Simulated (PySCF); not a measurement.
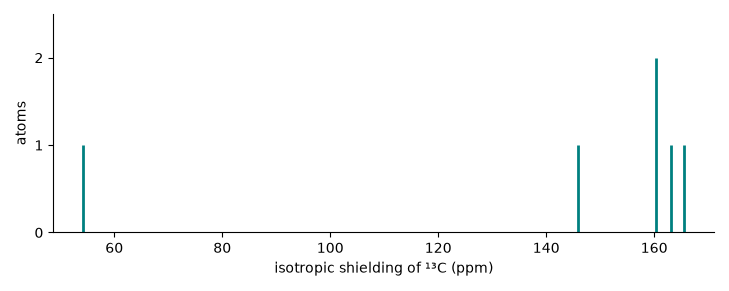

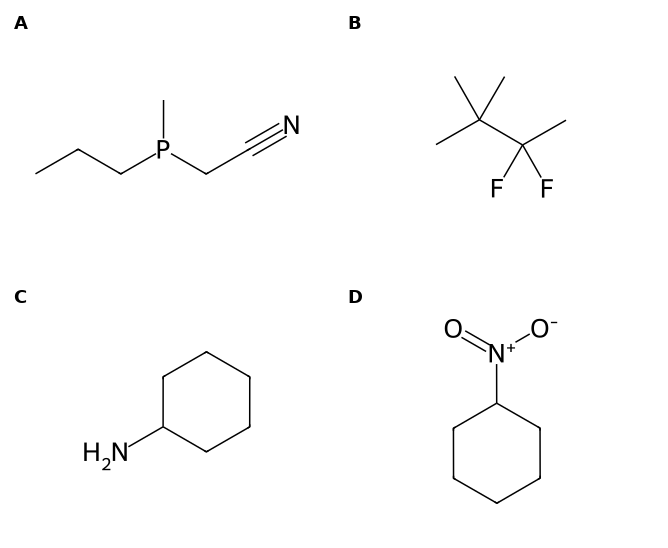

The sticks are computed shieldings of one of the molecules, for one fixed geometry (GFN2-xTB) without averaging over rotations. Low shielding means a high chemical shift. Method: GIAO PBE0/pcSseg-1 NMR shielding, non-relativistic, gas phase (PySCF 2.14.0).

> Match the spectrum to a structure.

B, `CC(C)(C)C(C)(F)F`. Its 6 C atoms give lines at 54.2, 145.8, 160.3 (2 atoms), 163.1, 165.6 ppm.

The geometry is semi-empirical. Around P such bond lengths and angles can be off by a tenth of an ångström or more and by several degrees, and values that hang on the shape move with them.

Time and hardware: 4 timed runs behind this (PBE0/pcSseg-1 NMR shielding; inputs of 20 atoms) took 28 to 69 s of wall time each, on one thread (processor not recorded).
